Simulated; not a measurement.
# Band gap in an electric field: arsenene bilayer, AA'

Runs of arsenene bilayer, AA', by PBE; each point is a run of its own.

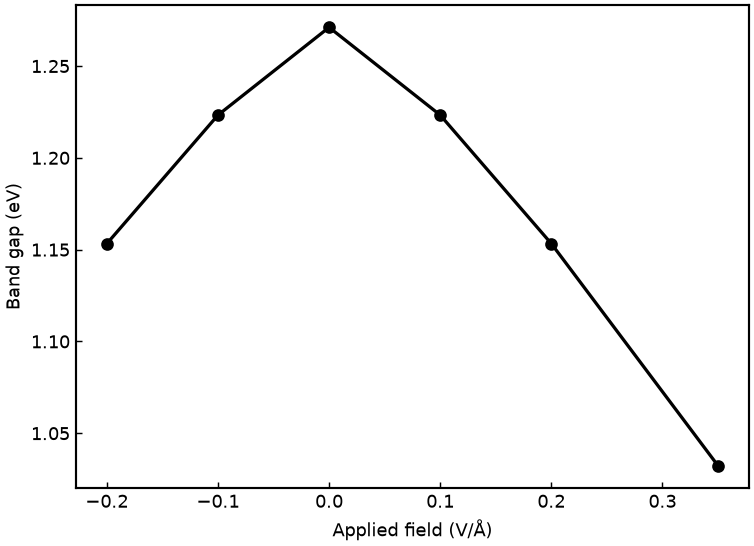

Without a field the gap is 1.27 eV; at 0.35 V/Å it is 1.03 eV.

```
Applied field (V/Å)  Band gap (eV)
               −0.2           1.15
               −0.1           1.22
                  0           1.27
                0.1           1.22
                0.2           1.15
               0.35           1.03
```

Values given without a source come from calculations.

Measured cost of this study's runs, whether or not they are used above (PBE-D3(BJ), As, 4 atoms, k-mesh 18×18×1, cutoff 420 eV), all on 4 threads of Arm Neoverse V2, shared host:

| run | runs | wall time |
| --- | --- | --- |
| SCF, bands and DOS | 2 | 22 to 24 s each |
| SCF and bands | 4 | 14 s each |
